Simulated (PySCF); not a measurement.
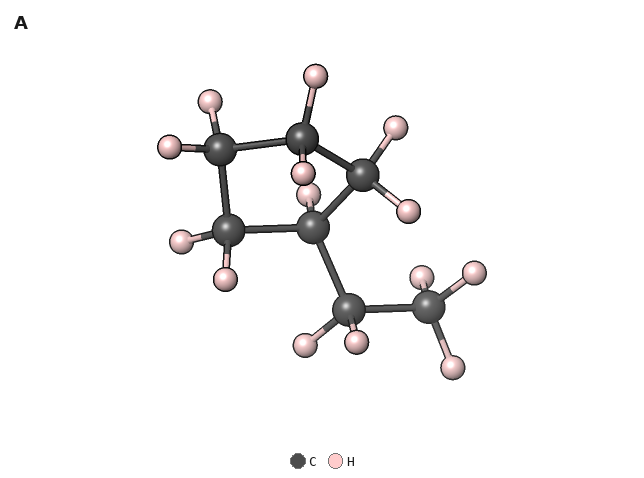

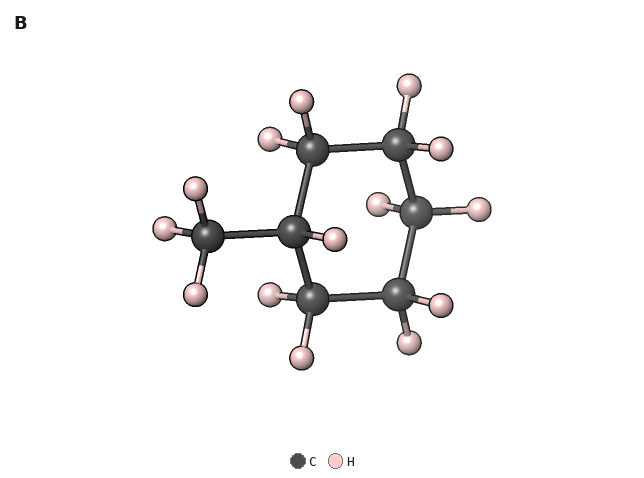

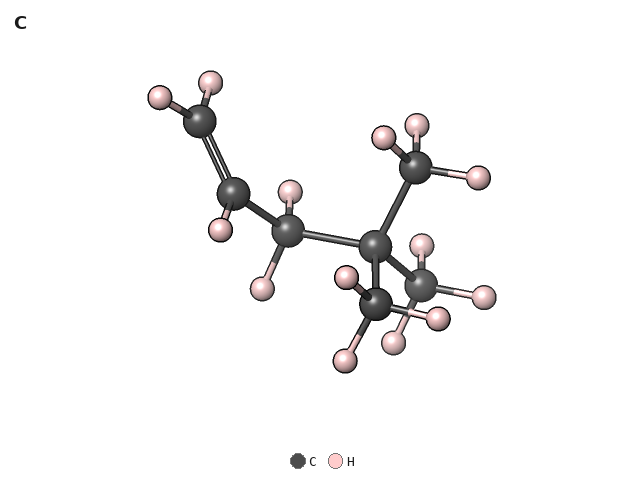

3 stationary structures of one formula. Geometries: PBE0-D3(BJ)/def2-SVP. Electronic energies: PBE0-D3(BJ)/def2-SVP (PySCF 2.14.0), without zero-point energy. No frequency run is at hand to confirm each as a minimum. Each is one conformer, not always the lowest.

> How are they related?

They are constitutional isomers of C7H14: A `CCC1CCCC1`, B `CC1CCCCC1`, C `C=CCC(C)(C)C`.

> Which structure is the most stable?

B is lowest; A lies 0.336 eV above it, C lies 1.173 eV above it.

Time and hardware: 3 timed runs behind this (PBE0-D3(BJ)/def2-SVP geometry optimisation; inputs of 21 atoms) took 31 to 62 s of wall time each, on one thread (processor not recorded).
